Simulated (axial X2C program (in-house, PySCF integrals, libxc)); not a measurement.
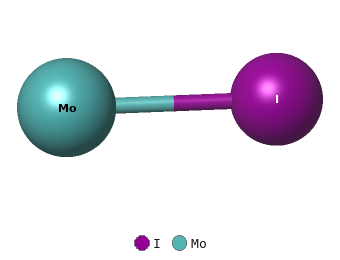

The molecule at the reference distance of 2.646 Å.

**IMo: relativistic diatomic calculation**

System: IMo, single determinant with Ω = 5/2.
Method: TPSSh, two-component X2C with atomic mean-field Coulomb and Gaunt terms, I dyall-cv3z, Mo dyall-cv3z (cores contracted) (axial X2C program (in-house, PySCF integrals, libxc)).

Input file:
```
{"zs": [53, 42], "q": 0, "bas": ["dyall-cv3z", "dyall-cv3z"], "levels": ["PBE0", "HF", "TPSSh"], "cc": true, "r0": 2.71, "thr": -1.0, "nmax": 90, "npts": 10, "nst": 2, "ntry": 6}
```

The line is the task of a batch: nuclear charges, charge, bases, the levels to run, a first guess of the distance and further settings. This report covers TPSSh with spin-orbit coupling. The log is that of the reference distance 2.646 Å.

Launched within a batch (the task file carries these settings):
```bash
python <driver script> task.json out
```

Log:
```
two-component X2C + atomic mean field  TPSSh
basis functions 278  fitting functions 1311  grid points 5802
iter        total energy     max residual
   1     -11159.160020785     2.08e-01
   2     -11159.161583231     4.64e-03
   3     -11159.161690697     2.99e-02
   4     -11159.161779396     1.12e-03
   5     -11159.161787784     1.78e-03
   6     -11159.161789840     2.87e-04
   7     -11159.161790329     5.30e-04
   8     -11159.161790431     1.29e-04
   9     -11159.161790455     9.27e-05
  10     -11159.161790457     9.54e-06
converged
one-electron -16216.35775758  Coulomb 4925.78905415  exact exchange -30.28183278  xc functional -277.26574514  nuclear repulsion 445.18082823  atomic mean-field constant -6.22633735
```

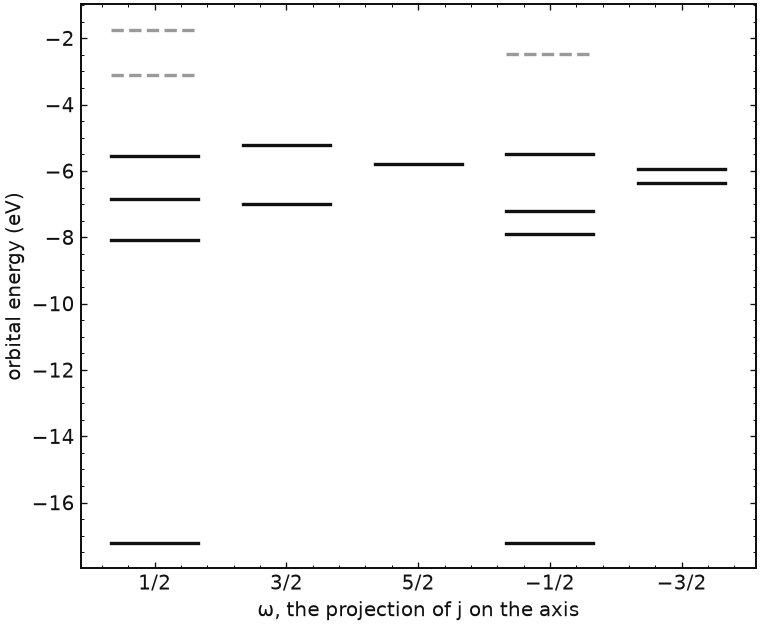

Orbital energies near the frontier at 2.65 Å, filled (solid) and empty (dashed). The highest filled spinor (3/2; 53 % Mo d, 37 % I p) lies at −5.23 eV, the lowest empty one (1/2; 34 % Mo p, 32 % Mo s) at −3.11 eV.

Outcome:

- outcome: not converged in a step after the SCF shown
- hardware: 1 thread of Intel Xeon @ 2.50GHz (Skylake/Cascade Lake), 16 GiB of memory available, shared host
- wall time: 12 s
- peak memory: 0.86 GiB

Diagnosis:

The SCF whose log is shown converged, but a later step did not. The run therefore gave no full result.
